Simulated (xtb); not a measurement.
**Geometry relaxation of C2H4AlOS (charge −1) (part 1 of 3)**

The run: geometry relaxation of C2H4AlOS, charge −1. Method and program: GFN2-xTB (xtb 6.7.1).

The geometry comes from this level: GFN2-xTB.

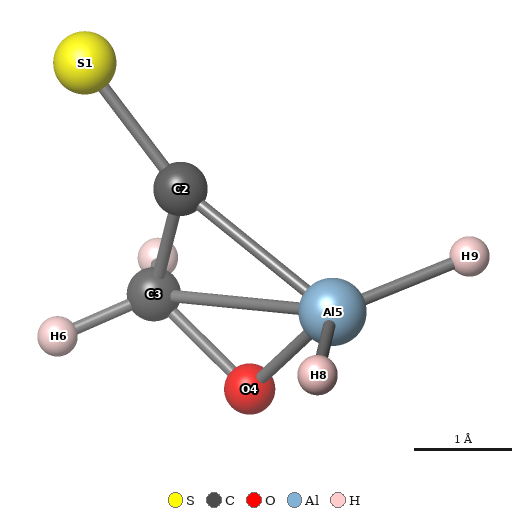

Fig. 1: The structure as given in the input (ball-and-stick view, seen at a tilt; atoms are numbered from 1 in the order of the input). Sticks mark near contacts.

### Input file (input.xyz)
```
9
C2H4AlOS
S      0.46517    -2.29130    -1.21909
C      0.03119    -0.93605    -0.39877
C      0.90395     0.28415    -0.49022
O      0.29639     1.27290     0.31533
Al    -1.07793     0.32361     0.84802
H      1.92476     0.07991    -0.13294
H      0.98893     0.64163    -1.52777
H     -1.05933    -0.11608     2.36229
H     -2.47314     0.74123     0.24316
```

Launch command:
```bash
xtb input.xyz --gfn2 --chrg -1 --ohess vtight > input.out
```

### The program's output
```
* xtb version 6.7.1
   ID    Z sym.   atoms
    1   16 S      1
    2    6 C      2, 3
    3    8 O      4
    4   13 Al     5
    5    1 H      6-9

           -------------------------------------------------
          |                Calculation Setup                |
           -------------------------------------------------

          program call               : xtb input.xyz --gfn2 --chrg -1 --ohess vtight
          coordinate file            : input.xyz
          omp threads                :                     1

           -------------------------------------------------
          |                 G F N 2 - x T B                 |
           -------------------------------------------------

      * Hamiltonian:
        H0-scaling (s, p, d)           1.850000    2.230000    2.230000
        zeta-weighting                 0.500000
      * Dispersion:
        s8                             2.700000
        a1                             0.520000
        a2                             5.000000
        s9                             5.000000
      * Repulsion:
        kExp                           1.500000    1.000000
        rExp                           1.000000
      * Coulomb:
        alpha                          2.000000
        third order                    shell-resolved
        anisotropic                    true
        a3                             3.000000
        a5                             4.000000
        cn-shift                       1.200000
        cn-exp                         4.000000
        max-rad                        5.000000

          ...................................................
          :                      SETUP                      :
          :.................................................:
          :  # basis functions                  36          :
          :  # atomic orbitals                  34          :
          :  # shells                           16          :
          :  # electrons                        28          :
          :  max. iterations                   250          :
          :  Hamiltonian                  GFN2-xTB          :
          :  restarted?                      false          :
          :  GBSA solvation                  false          :
          :  PC potential                    false          :
          :  electronic temp.          300.0000000     K    :
          :  accuracy                    1.0000000          :
          :  -> integral cutoff          0.2500000E+02      :
          :  -> integral neglect         0.1000000E-07      :
          :  -> SCF convergence          0.1000000E-05 Eh   :
          :  -> wf. convergence          0.1000000E-03 e    :
          :  Broyden damping             0.4000000          :
          :  net charge                         -1          :
          :  unpaired electrons                  0          :
          ...................................................

 iter      E             dE          RMSdq      gap      omega  full diag
   1    -14.8982475 -0.148982E+02  0.916E+00    1.80       0.0  T
   2    -14.9206281 -0.223806E-01  0.972E+00    0.83       1.0  T
   3    -15.0473778 -0.126750E+00  0.591E+00    1.24       1.0  T
   4    -15.0088745  0.385033E-01  0.351E+00    0.72       1.0  T
   5    -15.0552665 -0.463920E-01  0.154E+00    1.04       1.0  T
   6    -15.0561853 -0.918826E-03  0.378E-01    1.05       1.0  T
   7    -15.0564673 -0.282035E-03  0.147E-01    1.04       1.0  T
   8    -15.0564805 -0.131624E-04  0.732E-02    1.04       1.0  T
   9    -15.0564857 -0.515206E-05  0.331E-02    1.04       1.0  T
  10    -15.0564872 -0.150878E-05  0.739E-03    1.04       4.5  T
  11    -15.0564872 -0.262579E-07  0.185E-03    1.04      18.0  T
  12    -15.0564872 -0.662337E-08  0.318E-04    1.04     104.8  T
  13    -15.0564872 -0.786642E-10  0.957E-05    1.04     348.3  T

   *** convergence criteria satisfied after 13 iterations ***

         #    Occupation            Energy/Eh            Energy/eV
      -------------------------------------------------------------
         1        2.0000           -0.5412373             -14.7278
       ...           ...                  ...                  ...
         8        2.0000           -0.3111777              -8.4676
         9        2.0000           -0.2706956              -7.3660
        10        2.0000           -0.2501897              -6.8080
        11        2.0000           -0.2500894              -6.8053
        12        2.0000           -0.2489417              -6.7740
        13        2.0000           -0.2328748              -6.3368
        14        2.0000           -0.1806056              -4.9145 (HOMO)
        15                         -0.1422177              -3.8699 (LUMO)
        16                          0.0041557               0.1131
        17                          0.0169756               0.4619
        18                          0.0350208               0.9530
        19                          0.0798522               2.1729
       ...                                ...                  ...
        34                          1.1303718              30.7590
      -------------------------------------------------------------
                  HL-Gap            0.0383879 Eh            1.0446 eV
             Fermi-level           -0.1614116 Eh           -4.3922 eV

 SCC (total)                   0 d,  0 h,  0 min,  0.010 sec
 SCC setup                      ...        0 min,  0.000 sec (  0.940%)
 Dispersion                     ...        0 min,  0.000 sec (  0.525%)
 classical contributions        ...        0 min,  0.000 sec (  0.086%)
 integral evaluation            ...        0 min,  0.001 sec ( 12.150%)
 iterations                     ...        0 min,  0.006 sec ( 61.173%)
 molecular gradient             ...        0 min,  0.002 sec ( 24.055%)
 printout                       ...        0 min,  0.000 sec (  0.923%)

         :::::::::::::::::::::::::::::::::::::::::::::::::::::
         ::                     SUMMARY                     ::
         :::::::::::::::::::::::::::::::::::::::::::::::::::::
         :: total energy             -14.954174332281 Eh    ::
         :: gradient norm              0.000331418947 Eh/a0 ::
         :: HOMO-LUMO gap              1.044588368449 eV    ::
         ::.................................................::
         :: SCC energy               -15.056481776410 Eh    ::
         :: -> isotropic ES            0.151634639222 Eh    ::
         :: -> anisotropic ES          0.003607596632 Eh    ::
         :: -> anisotropic XC          0.002295043195 Eh    ::
         :: -> dispersion             -0.007616193086 Eh    ::
         :: repulsion energy           0.102307444129 Eh    ::
         :: add. restraining           0.000000000000 Eh    ::
         :: total charge              -1.000000000000 e     ::
         :::::::::::::::::::::::::::::::::::::::::::::::::::::

      -----------------------------------------------------------
     |                   =====================                   |
     |                        A N C O P T                        |
     |                   =====================                   |
     |               Approximate Normal Coordinate               |
     |                Rational Function Optimizer                |
      -----------------------------------------------------------

          ...................................................
          :                      SETUP                      :
          :.................................................:
          :   optimization level         verytight          :
          :   max. optcycles                   200          :
          :   ANC micro-cycles                  20          :
          :   degrees of freedom                21          :
          :.................................................:
          :   RF solver                   davidson          :
          :   write xtbopt.log                true          :
          :   linear?                        false          :
          :   energy convergence         0.1000000E-06 Eh   :
          :   grad. convergence          0.2000000E-03 Eh/α :
          :   maximum RF displ.          1.0000000          :
          :   Hlow (freq-cutoff)         0.1000000E-01      :
          :   Hmax (freq-cutoff)         5.0000000          :
          :   S6 in model hess.         20.0000000          :
          ...................................................

generating ANC from exact Hessian ...
Using Lindh-Hessian (1995)
 Shifting diagonal of input Hessian by    6.4749761405603103E-003
 Lowest  eigenvalues of input Hessian
    0.000000    0.000000    0.000000    0.000000    0.000000    0.000000
    0.010000    0.012636    0.012751    0.021130    0.026720    0.035090
    0.051639    0.092286    0.101621    0.143335    0.145332    0.152079
 Highest eigenvalues
    0.468521    1.032547    1.064231    1.122539    1.367311    1.611023

........................................................................
.............................. CYCLE    1 ..............................
........................................................................

 iter      E             dE          RMSdq      gap      omega  full diag
   1    -15.0564872 -0.150565E+02  0.483E-05    1.04       0.0  T
   2    -15.0564872 -0.648370E-12  0.371E-05    1.04     898.4  T
   3    -15.0564872 -0.648370E-11  0.163E-05    1.04    2039.8  T
     SCC iter.                  ...        0 min,  0.001 sec
     gradient                   ...        0 min,  0.002 sec
 * total energy  :   -14.9541743 Eh     change       -0.3305800E-11 Eh
   gradient norm :     0.0003315 Eh/α   predicted     0.0000000E+00 (-100.00%)
   displ. norm   :     0.0079249 α      lambda       -0.6945671E-06
   maximum displ.:     0.0047897 α      in ANC's #3, #4, #5, ...

........................................................................
.............................. CYCLE    2 ..............................
........................................................................

 iter      E             dE          RMSdq      gap      omega  full diag
   1    -15.0565488 -0.150565E+02  0.427E-02    1.05       0.0  T
   2    -15.0565490 -0.202671E-06  0.340E-02    1.04       1.0  T
   3    -15.0565487  0.285831E-06  0.155E-02    1.05       2.2  T
   4    -15.0565483  0.411738E-06  0.136E-02    1.04       2.5  T
   5    -15.0565491 -0.777897E-06  0.305E-03    1.05      10.9  T
   6    -15.0565491 -0.421572E-08  0.566E-04    1.05      58.9  T
   7    -15.0565491 -0.271553E-09  0.204E-04    1.05     163.3  T
     SCC iter.                  ...        0 min,  0.003 sec
     gradient                   ...        0 min,  0.002 sec
 * total energy  :   -14.9541746 Eh     change       -0.2336888E-06 Eh
   gradient norm :     0.0002319 Eh/α   predicted    -0.3488756E-06 (  49.29%)
   displ. norm   :     0.0052329 α      lambda       -0.3514386E-06
   maximum displ.:     0.0034694 α      in ANC's #3, #1, #5, ...

........................................................................
.............................. CYCLE    3 ..............................
........................................................................

 iter      E             dE          RMSdq      gap      omega  full diag
   1    -15.0565825 -0.150566E+02  0.245E-02    1.05       0.0  T
   2    -15.0565826 -0.757501E-07  0.197E-02    1.05       1.7  T
   3    -15.0565825  0.757160E-07  0.957E-03    1.04       3.5  T
   4    -15.0565824  0.169464E-06  0.782E-03    1.05       4.3  T
   5    -15.0565826 -0.272258E-06  0.144E-03    1.05      23.1  T
   6    -15.0565826 -0.867869E-09  0.332E-04    1.05     100.5  T
   7    -15.0565826 -0.840501E-10  0.164E-04    1.05     203.3  T
     SCC iter.                  ...        0 min,  0.003 sec
     gradient                   ...        0 min,  0.002 sec
 * total energy  :   -14.9541749 Eh     change       -0.3120215E-06 Eh
   gradient norm :     0.0001158 Eh/α   predicted    -0.1767566E-06 ( -43.35%)
   displ. norm   :     0.0052917 α      lambda       -0.1743351E-06
   maximum displ.:     0.0034309 α      in ANC's #1, #4, #5, ...

........................................................................
.............................. CYCLE    4 ..............................
........................................................................
```

Timing: the xtb run behind this (9 atoms in its input) needed 0.43 s of wall time on one thread of Arm Neoverse N1. The host was shared with other jobs.
